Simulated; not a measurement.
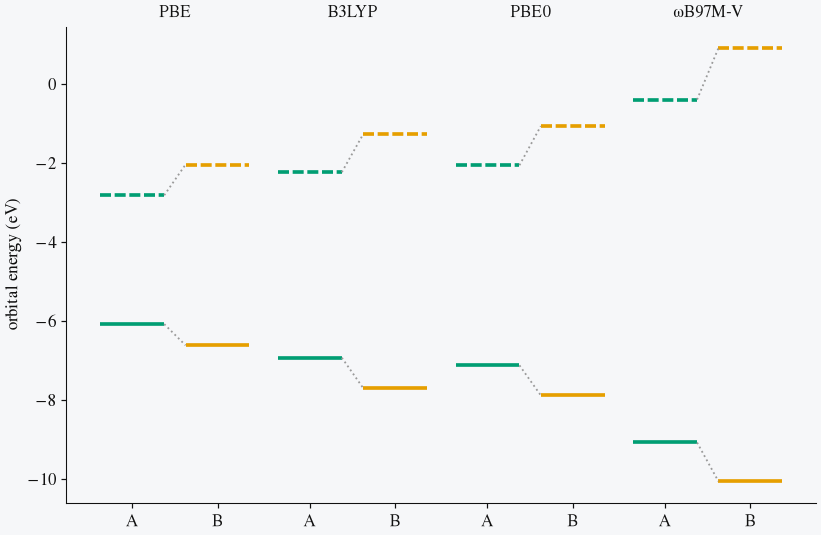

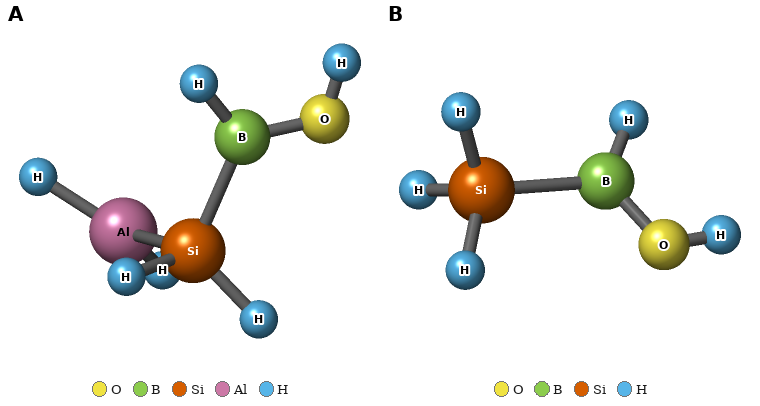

One change: A, AlBSiH₆O (SMILES OB[SiH2][AlH2]), becomes B, BSiH₅O (SMILES OB[SiH3]). AlH₂ on Si is replaced by H. HOMO (solid) and LUMO (dashed) computed in def2-TZVPP at PBE0-D4/def2-TZVP geometries, both minima by their frequencies, gas phase. Empty levels above zero depend strongly on the basis.

Question: What does the change do to HOMO and LUMO?

Answer: PBE: the HOMO falls by 0.54 eV, the LUMO rises by 0.78 eV, and the separation goes from 3.26 to 4.58 eV. B3LYP: the HOMO falls by 0.77 eV, the LUMO rises by 0.96 eV, and the separation goes from 4.70 to 6.43 eV. PBE0: the HOMO falls by 0.76 eV, the LUMO rises by 0.99 eV, and the separation goes from 5.07 to 6.82 eV. ωB97M-V: the HOMO falls by 0.98 eV, the LUMO rises by 1.30 eV, and the separation goes from 8.68 to 10.96 eV.

Question: Do the functionals agree on the effect?

Answer: They agree on the direction for both levels; the HOMO shift lies between −0.98 and −0.54 eV and the LUMO shift between 0.78 and 1.30 eV, while the separations themselves differ by up to 6.4 eV between functionals.

Note: one conformer of each flexible molecule.
